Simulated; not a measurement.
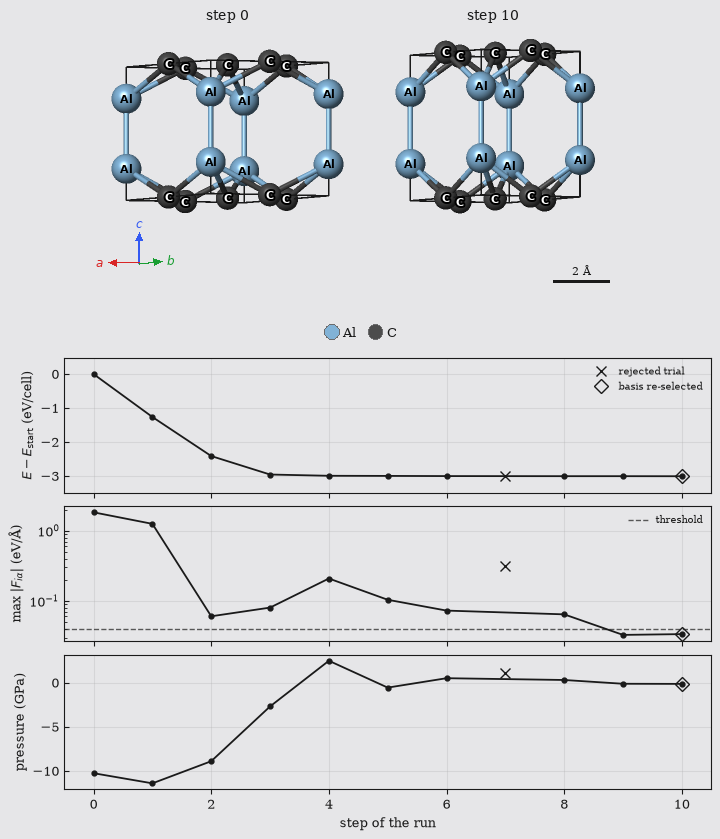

First and last geometry of a relaxation of solid Al$_{2}$C$_{3}$ (a generated structure, set up in P6/mmm) (coarse preliminary run), with the history of the run. A ball-and-stick model of the cell of the calculation, seen from a free direction.

Level of theory: DFT PBE, scalar-relativistic, plane waves, PAW. Set-up: plane-wave cutoff 420 eV; k-point mesh 6 × 6 × 4; occupations gaussian; smearing width 0.1 eV; no spin polarisation; cell and atoms relaxed; force threshold 0.04 eV/Å; at most 70 steps.

What do the curves and the structures tell?

It converged. The largest moves relative to the cell, 0.086 Å, are those of Al atoms. C stays in place. The volume changes by −23.2 %, with a = b 4.338 → 3.640 Å (−16.1 %), c 4.777 → 5.214 Å (+9.1 %). Near-neighbour distances that change, for instance: Al–Al 2.265 → 2.644 Å, C–C 2.169 → 1.820 Å, Al–C 2.447 → 2.249 Å, Al–Al 2.513 → 2.570 Å. Bond angles that change, for instance: Al–C–Al 55.1° → 72.0°, Al–C–Al 124.9° → 108.0°. The space group stays P6/mmm (No. 191). Over 8 accepted moves (10 points after the start) the energy falls by 3.005 eV per cell of the calculation. The largest force component goes from 1.8 to 0.034 eV/Å. Pressure: −10.25 GPa at the start and −0.13 GPa at the end. The line search rejected the trial step at point 7 of the run, counted from 0. The SCF was repeated once at an unchanged geometry on a basis and grid sized afresh for the cell, which shifted the energy by 1.8 meV per cell of the calculation at most. The run took 29 s on 1 thread of Intel(R) Xeon(R) Processor @ 2.70GHz, on a shared host, peak memory 0.36 GiB.
